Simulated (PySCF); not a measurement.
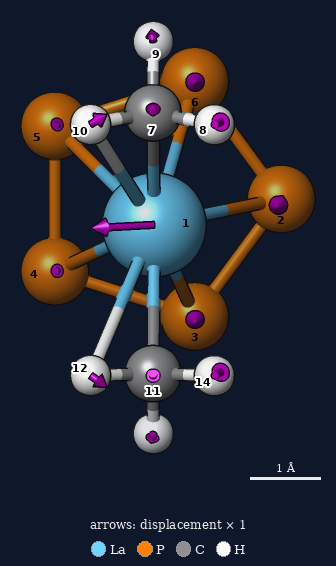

This is a relaxation of C$_{2}$H$_{6}$LaP$_{5}$. The starting structure is drawn; purple arrows show the displacements, at their true length. The two geometries are superimposed by the best rigid fit.

Style: ball-and-stick. Shown from a free direction.

Computed with PySCF, RKS BP86, La lcecp-1-SVP with ECP46, P def2-SVP, C def2-SVP, H def2-SVP; non-relativistic Hamiltonian with scalar-relativistic core potentials; density fitting. (symmetry kept (Cs))

**What did the optimiser do to the structure, and how much energy did it gain?**

The La atom moves most after the best rigid fit: 0.98 Å. By element the largest moves are La 0.98 Å, P 0.81 Å, H 0.54 Å, C 0.25 Å. Near-neighbour distances that change, for instance: La–P 3.000 → 3.295 Å, La–P 3.000 → 3.258 Å, H–La 3.085 → 2.889 Å, La–P 3.000 → 3.159 Å. Bond angles that change, for instance: La–C–H 109.5° → 123.4°, La–C–H 109.5° → 99.1°, La–P–P 69.4° → 72.9°. The energy falls by 0.954 eV in 40 geometry steps. The largest force component goes from 3.7 to 0.011 eV/Å. The forces were under the threshold at step 36 (counted from 0), but the run went on from there.

Timing: the PySCF run behind this (14 atoms in its input) took 5.5 min of wall time on 4 threads of AMD EPYC 9R45 (Zen 5). The host was shared with other jobs, which can slow a run.
